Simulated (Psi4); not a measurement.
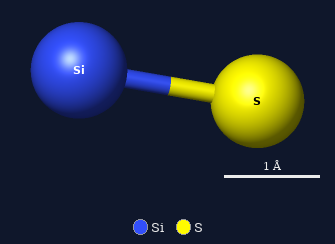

Figure 1. The input geometry (ball-and-stick view, seen at an oblique angle).

Run report: SiS (charge +1), energy and gradient calculation

System: SiS (silylene, thioxo-), charge +1, multiplicity 2.
Method: revPBE/cc-pVTZ, UKS (Psi4 1.11).

The geometry is that of the parent species in another charge or spin state.

## Input file (input.json)
```
{
 "schema_name": "qcschema_input",
 "schema_version": 1,
 "molecule": {
  "schema_name": "qcschema_molecule",
  "schema_version": 2,
  "symbols": ["Si", "S"],
  "geometry": [0.0, 0.0, 0.0, 0.0, 0.0, 3.6458883],
  "molecular_charge": 1,
  "molecular_multiplicity": 2,
  "fix_symmetry": "c1"
 },
 "driver": "gradient",
 "model": {
  "method": "revpbe",
  "basis": "cc-pVTZ"
 },
 "keywords": {
  "reference": "uks",
  "puream": true,
  "e_convergence": 1e-09,
  "d_convergence": 1e-08,
  "scf_type": "pk",
  "dft_radial_points": 99,
  "dft_spherical_points": 590,
  "maxiter": 100,
  "scf_properties": ["QUADRUPOLE", "LOWDIN_CHARGES", "DIPOLE"]
 }
}
```

Launch command:
```bash
psi4 --qcschema input.json -n 1 --memory 1600MB
```

## What the program printed
```
Psi4 1.11 release

gradient() will perform analytic gradient computation.

   => Loading Basis Set <=

    Name: CC-PVTZ
    Role: ORBITAL
    Keyword: BASIS

         ---------------------------------------------------------
                                   SCF
                              UKS Reference
                        1 Threads,   1525 MiB Core
         ---------------------------------------------------------

  ==> Geometry <==

    Molecular point group: c1
    Full point group: C_inf_v

    Geometry (in Bohr), charge = 1, multiplicity = 2:

       Center              X                  Y                   Z               Mass
    ------------   -----------------  -----------------  -----------------  -----------------
         SI           0.000000000000     0.000000000000    -1.944429509685    27.976926534650
         S            0.000000000000     0.000000000000     1.701458790315    31.972071174400

  Running in c1 symmetry.

  Rotational constants: A = ************  B =      0.30353  C =      0.30353 [cm^-1]
  Rotational constants: A = ************  B =   9099.53854  C =   9099.53854 [MHz]
  Nuclear repulsion =   61.439073709416711

  Charge       = 1
  Multiplicity = 2
  Electrons    = 29
  Nalpha       = 15
  Nbeta        = 14

  ==> Algorithm <==

  SCF Algorithm Type is PK.
  DIIS enabled.
  MOM disabled.
  Fractional occupation disabled.
  Guess Type is SAD.
  Energy threshold   = 1.00e-09
  Density threshold  = 1.00e-08
  Integral threshold = 1.00e-12

  ==> Primary Basis <==

  Basis Set: CC-PVTZ
    Blend: CC-PVTZ
    Number of shells: 24
    Number of basis functions: 68
    Number of Cartesian functions: 78
    Spherical Harmonics?: true
    Max angular momentum: 3

  ==> DFT Potential <==

   => LibXC <=

    Version 7.1.2

   => Composite Functional: REVPBE <=

    revPBE GGA Exchange-Correlation Functional

    Deriv               =              1
    GGA                 =           TRUE
    Meta                =          FALSE

    Exchange Hybrid     =          FALSE
    MP2 Hybrid          =          FALSE

   => Exchange Functionals <=

    1.0000   XC_GGA_X_PBE_R

   => Correlation Functionals <=

    1.0000     XC_GGA_C_PBE

   => LibXC Density Thresholds  <==

    XC_GGA_C_PBE:  1.00E-12
    XC_GGA_X_PBE_R:  1.00E-15

   => Molecular Quadrature <=

    Radial Scheme          =       TREUTLER
    Pruning Scheme         =           NONE
    Nuclear Scheme         =       TREUTLER

    Blocking Scheme        =         OCTREE
    BS radius alpha        =              1
    Pruning alpha          =              1
    Radial Points          =             99
    Spherical Points       =            590
    Total Points           =         108217
    Total Blocks           =            918
    Max Points             =            256
    Max Functions          =             68
    Weights Tolerance      =       1.00E-15

  ==> Integral Setup <==

  Using in-core PK algorithm.
   Calculation information:
      Number of atoms:                   2
      Number of AO shells:              24
      Number of primitives:            120
      Number of atomic orbitals:        78
      Number of basis functions:        68

      Integral cutoff                 1.00e-12
      Number of threads:                 1

  Performing in-core PK
  Using 5506062 doubles for integral storage.
  We computed 45150 shell quartets total.
  Whereas there are 45150 unique shell quartets.

  ==> DiskJK: Disk-Based J/K Matrices <==

    J tasked:                  Yes
    K tasked:                   No
    wK tasked:                  No
    Memory [MiB]:              940
    Schwarz Cutoff:          1E-12

  Cached 100.0% of DFT collocation blocks in 0.199 [GiB].

  Minimum eigenvalue in the overlap matrix is 3.1592870776E-03.
  Reciprocal condition number of the overlap matrix is 8.3152230026E-04.
    Using symmetric orthogonalization.

  ==> Pre-Iterations <==

  SCF Guess: Superposition of Atomic Densities via on-the-fly atomic UHF (no occupation information).

   -------------------------
    Irrep   Nso     Nmo
   -------------------------
     A         68      68
   -------------------------
    Total      68      68
   -------------------------

  ==> Iterations <==

                        Total Energy        Delta E     RMS |[F,P]|

   @UKS iter SAD:  -687.30495708068850   -6.87305e+02   0.00000e+00
   @UKS iter   1:  -687.11553045296625    1.89427e-01   6.30308e-03 DIIS/ADIIS
   @UKS iter   2:  -685.52242151365738    1.59311e+00   2.00403e-02 DIIS/ADIIS
   @UKS iter   3:  -687.17123982296994   -1.64882e+00   3.66068e-03 DIIS/ADIIS
   @UKS iter   4:  -687.20410544950300   -3.28656e-02   1.95110e-03 DIIS/ADIIS
   @UKS iter   5:  -687.21584484050447   -1.17394e-02   4.04005e-04 DIIS/ADIIS
   @UKS iter   6:  -687.21632606499577   -4.81224e-04   1.90253e-04 DIIS/ADIIS
   @UKS iter   7:  -687.21646482604172   -1.38761e-04   1.46046e-05 DIIS
   @UKS iter   8:  -687.21646620843637   -1.38239e-06   3.12373e-06 DIIS
   @UKS iter   9:  -687.21646646954537   -2.61109e-07   1.52231e-06 DIIS
   @UKS iter  10:  -687.21646651528920   -4.57438e-08   5.54398e-07 DIIS
   @UKS iter  11:  -687.21646651705828   -1.76908e-09   9.60467e-08 DIIS
   @UKS iter  12:  -687.21646651709784   -3.95630e-11   6.82271e-09 DIIS
  Energy and wave function converged.

  ==> Post-Iterations <==

   Electrons on quadrature grid:
      Nalpha   =   15.0000000792 ; deviation = 7.916e-08
      Nbeta    =   14.0000000813 ; deviation = 8.125e-08
      Ntotal   =   29.0000001604 ; deviation = 1.604e-07

   @Spin Contamination Metric:   6.800927737E-03
   @S^2 Expected:                7.500000000E-01
   @S^2 Observed:                7.568009277E-01
   @S   Expected:                5.000000000E-01
   @S   Observed:                5.000000000E-01

    Orbital Energies [Eh]
    ---------------------

    Alpha Occupied:

       1A    -88.392021     2A    -65.812694     3A     -7.975767
       4A     -5.996030     5A     -5.986678     6A     -5.986678
       7A     -5.421354     8A     -3.827874     9A     -3.827874
      10A     -3.827374    11A     -0.932666    12A     -0.685687
      13A     -0.551205    14A     -0.522388    15A     -0.522388

    Alpha Virtual:

      16A     -0.376008    17A     -0.376008    18A     -0.231775
      19A     -0.111200    20A     -0.085260    21A     -0.085260
      22A     -0.081747    23A     -0.081747    24A     -0.038215
      25A     -0.016112    26A      0.009812    27A      0.009812
      28A      0.092856    29A      0.092856    30A      0.114440
      31A      0.114441    32A      0.225092    33A      0.258562
      34A      0.285465    35A      0.285465    36A      0.576870
      37A      0.626725    38A      0.626725    39A      0.640598
      40A      0.640599    41A      0.675780    42A      0.675780
      43A      0.685027    44A      0.685028    45A      0.777175
      46A      0.849089    47A      0.924903    48A      0.924903
      49A      1.235176    50A      1.235177    51A      1.295024
      52A      1.295024    53A      1.341124    54A      1.341124
      55A      1.434219    56A      1.470633    57A      1.470633
      58A      1.498991    59A      1.594129    60A      1.594129
      61A      1.634780    62A      1.663577    63A      1.663577
      64A      2.032984    65A      2.032984    66A      2.254503
      67A      2.964526    68A      3.918341

    Beta Occupied:

       1A    -88.390026     2A    -65.810161     3A     -7.973853
       4A     -5.989574     5A     -5.985717     6A     -5.985717
       7A     -5.418295     8A     -3.825486     9A     -3.825486
      10A     -3.820874    11A     -0.915243    12A     -0.654818
      13A     -0.517252    14A     -0.517252

    Beta Virtual:

      15A     -0.497754    16A     -0.354773    17A     -0.354773
      18A     -0.199783    19A     -0.099364    20A     -0.072001
      21A     -0.072001    22A     -0.061884    23A     -0.061884
      24A     -0.007539    25A      0.001653    26A      0.025437
      27A      0.025437    28A      0.097623    29A      0.097623
      30A      0.119950    31A      0.119951    32A      0.252337
      33A      0.276001    34A      0.309403    35A      0.309403
      36A      0.597636    37A      0.648375    38A      0.648375
      39A      0.651680    40A      0.651680    41A      0.690791
      42A      0.690791    43A      0.719644    44A      0.719644
      45A      0.800743    46A      0.896023    47A      0.968278
      48A      0.968278    49A      1.235611    50A      1.235613
      51A      1.314617    52A      1.314617    53A      1.339082
      54A      1.339082    55A      1.467493    56A      1.486894
      57A      1.486894    58A      1.529572    59A      1.604108
      60A      1.604108    61A      1.661209    62A      1.672455
      63A      1.672455    64A      2.054679    65A      2.054679
      66A      2.278753    67A      2.980883    68A      3.927605

    Final Occupation by Irrep:
              A
    DOCC [    14 ]
    SOCC [     1 ]
    NA   [    15 ]
    NB   [    14 ]

  @UKS Final Energy:  -687.21646651709784

   => Energetics <=

    Nuclear Repulsion Energy =             61.4390737094167108
    One-Electron Energy =               -1064.5610670470969126
    Two-Electron Energy =                 362.0080640203326539
    DFT Exchange-Correlation Energy =     -46.1025371997502873
    Empirical Dispersion Energy =           0.0000000000000000
    VV10 Nonlocal Energy =                  0.0000000000000000
    Total Energy =                       -687.2164665170978424

  UHF NO Occupations:
  HONO-2 :   13  A 1.9993655
  HONO-1 :   14  A 1.9981469
  HONO-0 :   15  A 1.0000000
  LUNO+0 :   16  A 0.0018531
  LUNO+1 :   17  A 0.0006345
  LUNO+2 :   18  A 0.0006345
  LUNO+3 :   19  A 0.0002792

Computation Completed

Properties will be evaluated at   0.000000,   0.000000,   0.000000 [a0]

Properties computed using the SCF density matrix

 Multipole Moments:

 ------------------------------------------------------------------------------------
     Multipole            Electronic (a.u.)      Nuclear  (a.u.)        Total (a.u.)
 ------------------------------------------------------------------------------------

 L = 1.  Multiply by 2.5417464519 to convert [e a0] to [Debye]
 Dipole X            :          0.0000000            0.0000000            0.0000000
 Dipole Y            :          0.0000000            0.0000000            0.0000000
 Dipole Z            :         -1.3324534            0.0013275           -1.3311259
 Magnitude           :                                                    1.3311259

 L = 2.  Multiply by 1.3450342976 to convert [e a0^2] to [Debye ang]
 Quadrupole XX       :        -15.8166068            0.0000000          -15.8166068
 Quadrupole XY       :         -0.0000000            0.0000000           -0.0000000
 Quadrupole XZ       :          0.0000000            0.0000000            0.0000000
 Quadrupole YY       :        -15.8166068            0.0000000          -15.8166068
 Quadrupole YZ       :          0.0000000            0.0000000            0.0000000
 Quadrupole ZZ       :       -107.5106299           99.2506779           -8.2599520
 Traceless XX        :         30.5646744          -33.0835593           -2.5188849
 Traceless YY        :         30.5646744          -33.0835593           -2.5188849
 Traceless ZZ        :        -61.1293487           66.1671186            5.0377699

 ------------------------------------------------------------------------------------
  Lowdin Charges: (a.u.)
   Center  Symbol    Alpha    Beta     Spin     Total
       1    SI     7.07873  6.42183  0.65690  0.49945
       2     S     7.92127  7.57817  0.34310  0.50055

  Total alpha = 15.00000, Total beta = 14.00000, Total charge =  1.00000

	total time  =         14 seconds =       0.23 minutes

         ------------------------------------------------------------
                                   SCF GRAD
         ------------------------------------------------------------

  ==> Geometry <==

    Molecular point group: c1
    Full point group: C_inf_v

    Geometry (in Bohr), charge = 1, multiplicity = 2:

       Center              X                  Y                   Z               Mass
    ------------   -----------------  -----------------  -----------------  -----------------
         SI           0.000000000000     0.000000000000    -1.944429509685    27.976926534650
         S            0.000000000000     0.000000000000     1.701458790315    31.972071174400

  Nuclear repulsion =   61.439073709416711

  ==> Basis Set <==

  Basis Set: CC-PVTZ
    Blend: CC-PVTZ
    Number of shells: 24
    Number of basis functions: 68
    Number of Cartesian functions: 78
    Spherical Harmonics?: true
    Max angular momentum: 3

  ==> DirectJKGrad: Integral-Direct SCF Gradients <==

    Gradient:                    1
    J tasked:                  Yes
    K tasked:                   No
    wK tasked:                  No
    Integrals threads:           1
    Schwarz Cutoff:          1E-12

  ==> DFT Potential <==

   => LibXC <=

    Version 7.1.2

   => Composite Functional: REVPBE <=

    revPBE GGA Exchange-Correlation Functional

    Deriv               =              1
    GGA                 =           TRUE
    Meta                =          FALSE

    Exchange Hybrid     =          FALSE
    MP2 Hybrid          =          FALSE

   => Exchange Functionals <=

    1.0000   XC_GGA_X_PBE_R

   => Correlation Functionals <=

    1.0000     XC_GGA_C_PBE

   => LibXC Density Thresholds  <==

    XC_GGA_C_PBE:  1.00E-12
    XC_GGA_X_PBE_R:  1.00E-15

   => Molecular Quadrature <=

    Radial Scheme          =       TREUTLER
    Pruning Scheme         =           NONE
    Nuclear Scheme         =       TREUTLER

    Blocking Scheme        =         OCTREE
    BS radius alpha        =              1
    Pruning alpha          =              1
    Radial Points          =             99
    Spherical Points       =            590
    Total Points           =         108217
    Total Blocks           =            918
    Max Points             =            256
    Max Functions          =             68
    Weights Tolerance      =       1.00E-15

  -Total Gradient:
     Atom            X                  Y                   Z
    ------   -----------------  -----------------  -----------------
       1        0.000000000000     0.000000000000     0.006896630732
       2       -0.000000000000    -0.000000000000    -0.006892684243

	total time  =         18 seconds =       0.30 minutes

    Psi4 run time: 0:00:32.21
```

## File result.json
```
{
 "driver": "gradient",
 "model": {
  "method": "revpbe",
  "basis": "cc-pVTZ"
 },
 "success": true,
 "return_result": [1.5302903157634335e-13, 1.5679630196162283e-13, 0.006896630731778819, -1.2842177309773734e-13, -6.224753095655123e-14, -0.006892684243165248],
 "properties": {
  "calcinfo_nbasis": 68,
  "calcinfo_nmo": 68,
  "calcinfo_nalpha": 15,
  "calcinfo_nbeta": 14,
  "calcinfo_natom": 2,
  "nuclear_repulsion_energy": 61.43907370941671,
  "return_energy": -687.2164665170978,
  "return_gradient": [1.5302903157634335e-13, 1.5679630196162283e-13, 0.006896630731778819, -1.2842177309773734e-13, -6.224753095655123e-14, -0.006892684243165248],
  "scf_one_electron_energy": -1064.561067047097,
  "scf_two_electron_energy": 362.00806402033265,
  "scf_xc_energy": -46.10253719975029,
  "scf_dipole_moment": [3.017910992726275e-14, 2.4552425019401276e-14, -1.3311258793649148],
  "scf_total_energy": -687.2164665170978,
  "scf_total_gradient": [1.5302903157634335e-13, 1.5679630196162283e-13, 0.006896630731778819, -1.2842177309773734e-13, -6.224753095655123e-14, -0.006892684243165248],
  "scf_iterations": 12
 }
}
```

## Key numbers

- outcome: converged
- total energy: −687.216467 hartree
- basis functions: 68
- largest force: 0.355 eV/Å
- ⟨S²⟩: 0.757
- hardware: 1 thread of Intel Xeon @ 2.50GHz (Skylake/Cascade Lake), 12 GiB of memory available, shared host
- wall time: 34 s
- peak memory: 0.65 GiB
